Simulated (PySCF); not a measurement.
# Run report: C$_{5}$H$_{15}$PSi$_{2}$, NMR shielding calculation

The run: NMR shielding calculation of C$_{5}$H$_{15}$PSi$_{2}$. Method and program: GIAO PBE0/6-31G* NMR shielding, non-relativistic, gas phase (PySCF 2.14.0).

The geometry comes from this level: GFN2-xTB. Figures and captions count atoms from 1; the log counts them from 0 in places.

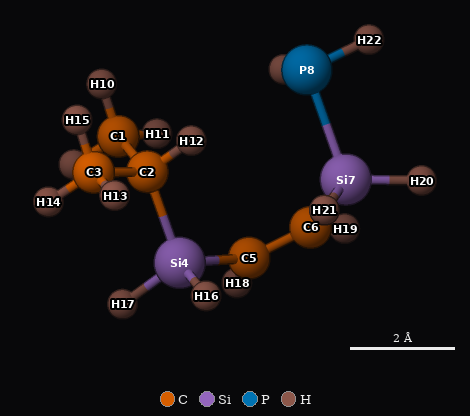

The structure as given in the input (ball-and-stick view, seen at a tilt; atoms are numbered from 1 in the order of the input).

### Input
```
{"job": {"xc": "PBE0", "basis": "6-31G*", "kind": "nmr", "pop": false}, "charge": 0, "multiplicity": 1}
C     -1.370822     0.267883    -1.453976
C     -1.203325     0.480455     0.048491
C     -2.399187     1.241279     0.611291
Si    -0.929519    -1.176605     0.962845
C      0.612457    -2.022682     0.283354
C      1.865715    -1.575124     0.344361
Si     2.466020     0.035618     1.117188
P      2.215989     1.750144    -0.322926
H     -2.249236    -0.340928    -1.661562
H     -1.490755     1.221844    -1.966537
H     -0.500574    -0.234631    -1.873051
H     -0.312985     1.108632     0.192612
H     -2.270387     1.433521     1.673927
H     -3.314608     0.667538     0.478096
H     -2.521273     2.197696     0.104049
H     -0.799505    -0.940974     2.406762
H     -2.074159    -2.066946     0.714960
H      0.441656    -2.972984    -0.214593
H      2.647884    -2.178036    -0.111940
H      3.886166    -0.142393     1.456127
H      1.711037     0.404178     2.318398
H      3.561790     1.904691    -0.600596
H      2.022869     0.964807    -1.445950
```

The first line tells a small driver script what to run in PySCF; the rest is the geometry in Å.

Run on 1 CPU thread, shared host.

Command:
```bash
OMP_NUM_THREADS=1 python <driver script> task.json out
```

### Output
```
coarse grid: 19608 points
cycle   1  E = -1119.2178727096  dE =  4.256e-01  |g| = 4.666e-01  |ddm| = 4.088e+00
cycle   2  E = -1119.2023423760  dE =  1.553e-02  |g| = 5.245e-01  |ddm| = 1.064e+00
cycle   3  E = -1119.2790957282  dE = -7.675e-02  |g| = 4.272e-02  |ddm| = 6.090e-01
cycle   4  E = -1119.2794592335  dE = -3.635e-04  |g| = 2.586e-02  |ddm| = 7.476e-02
cycle   5  E = -1119.2796211985  dE = -1.620e-04  |g| = 8.243e-03  |ddm| = 2.813e-02
cycle   6  E = -1119.2796391398  dE = -1.794e-05  |g| = 2.257e-03  |ddm| = 9.675e-03
cycle   7  E = -1119.2796404896  dE = -1.350e-06  |g| = 3.635e-04  |ddm| = 2.328e-03
final grid: 172400 points
cycle   8  E = -1119.1860558160  dE = -2.684e-05  |g| = 8.848e-03  |ddm| = 2.926e-02
cycle   9  E = -1119.1860471394  dE =  8.677e-06  |g| = 1.054e-02  |ddm| = 2.048e-02
cycle  10  E = -1119.1860782742  dE = -3.113e-05  |g| = 5.154e-04  |ddm| = 1.133e-02
cycle  11  E = -1119.1860783409  dE = -6.672e-08  |g| = 1.578e-04  |ddm| = 7.357e-04
cycle  12  E = -1119.1860783471  dE = -6.241e-09  |g| = 3.182e-05  |ddm| = 1.716e-04
cycle  13  E = -1119.1860783474  dE = -2.631e-10  |g| = 1.205e-05  |ddm| = 5.339e-05
```

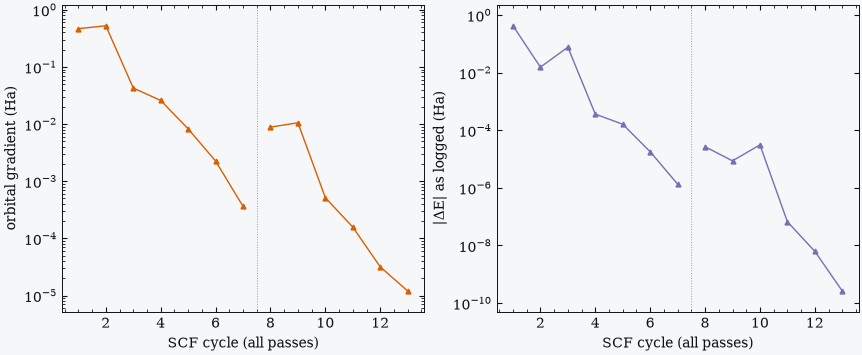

Convergence of the self-consistent field: orbital gradient and size of the energy change against the SCF cycle. The dotted line marks the change from a coarse to the final integration grid. The first 7 cycles use a coarse grid, the final grid takes over at cycle 8, and the field converges after 13 cycles in all.

```
converged SCF energy = -1119.1860783474

GIAO shielding tensors (ppm)
atom      isotropic    diamagn.    paramagn.     s11        s22        s33       span
  0 C      176.192     250.253     -74.061    166.692    169.015    192.868     26.176
  1 C      177.396     247.132     -69.736    172.065    173.559    186.563     14.498
  2 C      176.330     247.222     -70.891    163.572    169.376    196.044     32.472
  3 Si     434.536     885.451    -450.915    400.149    429.985    473.475     73.326
  4 C       54.210     255.670    -201.461    -54.395     31.040    185.983    240.378
  5 C       55.978     254.808    -198.830    -53.643     39.382    182.194    235.836
  6 Si     457.620     883.543    -425.923    444.983    453.409    474.466     29.483
  7 P      637.204     969.260    -332.056    555.607    642.363    713.642    158.034
  8 H       31.510      32.366      -0.856     27.736     29.231     37.563      9.827
  9 H       31.223      32.194      -0.971     27.730     28.636     37.304      9.574
 10 H       31.229      33.421      -2.192     26.839     31.003     35.844      9.005
 11 H       30.908      34.900      -3.992     25.514     26.902     40.308     14.794
 12 H       30.978      30.345       0.633     26.227     29.328     37.378     11.151
 13 H       31.452      30.490       0.962     27.404     29.412     37.539     10.135
 14 H       31.060      30.428       0.632     26.709     28.932     37.538     10.829
 15 H       27.714      31.979      -4.265     24.704     26.362     32.076      7.373
 16 H       28.137      31.549      -3.412     24.861     26.271     33.278      8.417
 17 H       25.029      29.430      -4.402     22.906     25.383     26.797      3.891
 18 H       25.076      28.696      -3.620     23.068     25.420     26.741      3.673
 19 H       27.590      29.622      -2.032     24.051     25.240     33.480      9.428
 20 H       27.620      31.822      -4.201     24.642     26.628     31.591      6.950
 21 H       30.982      30.815       0.167     25.434     27.239     40.274     14.839
 22 H       31.460      33.375      -1.915     26.235     30.400     37.746     11.511
```

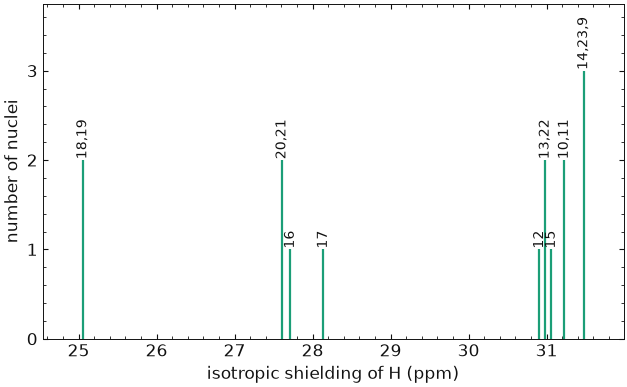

Isotropic shieldings of the hydrogen nuclei in this fixed geometry, labelled by atom number; shielding grows to the right, so chemical shift grows to the left. The least shielded is H18 (25.0 ppm), the most shielded H9 (31.5 ppm).

### Summary

| quantity | value |
| --- | --- |
| outcome | converged |
| total energy | −1119.186078 hartree |
| HOMO | −7.09 eV |
| LUMO | −0.87 eV |
| dipole moment | 1.33 D |
| isotropic shielding, C | 54.2 to 177.4 ppm |
| isotropic shielding, Si | 434.5 to 457.6 ppm |
| isotropic shielding, P | 637.2 ppm |
| isotropic shielding, H | 25.0 to 31.5 ppm |
| wall time | 28 s |
| peak memory | 0.82 GiB |

Hardware: one thread of Intel Xeon Platinum 8488C. The machine was shared with other jobs.
